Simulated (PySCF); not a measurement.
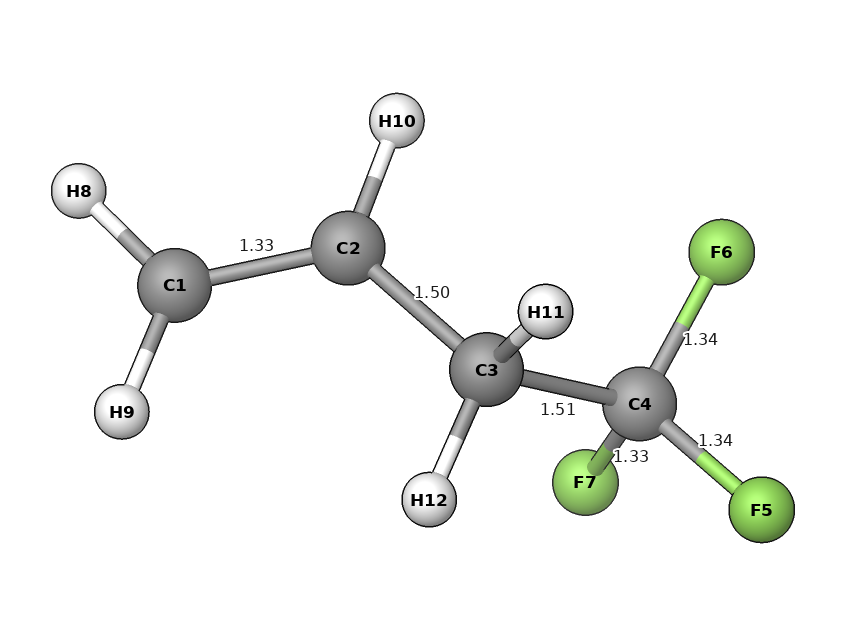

Bond lengths are marked in Å; every bond is drawn as one stick. Computed geometry: PBE0-D3(BJ)/def2-SVP optimisation. No frequency run is at hand to confirm it as a minimum.

### Which of the marked bonds are single, double, triple or aromatic?

C1–C2 double; C2–C3 single; C3–C4 single; C4–F5 single; C4–F6 single; C4–F7 single.

### Write the SMILES.

C=CCC(F)(F)F

Run time: the PBE0-D3(BJ)/def2-SVP geometry optimisation behind this (12 atoms in its input) took 35 s (wall time) on one thread of Arm Neoverse V2, with a peak memory of 0.52 GiB. The host was shared, so the time is rough.
